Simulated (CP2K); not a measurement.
# Phosphorus trifluoride: bond lengths and angles

Phosphorus trifluoride (PF₃), its geometry optimised with PBE in CP2K.

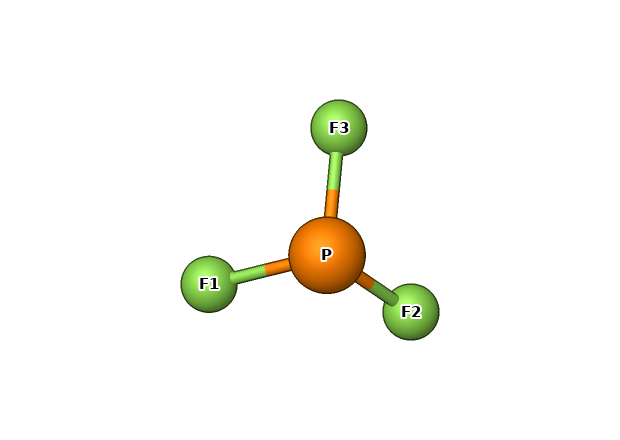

The atoms don't lie in one plane.

| bond | length (Å) |
| --- | --- |
| F1–P | 1.595 |
| P–F2 | 1.593 |
| P–F3 | 1.591 |

| angle | degrees |
| --- | --- |
| F1–P–F2 | 98.9 |
| F1–P–F3 | 97.7 |
| F2–P–F3 | 97.1 |

The run (CP2K, relaxation, PBE, F3P, 4 atoms, basis TZV2P-MOLOPT) took 64 s on 2 threads of Arm Neoverse V1, shared host.
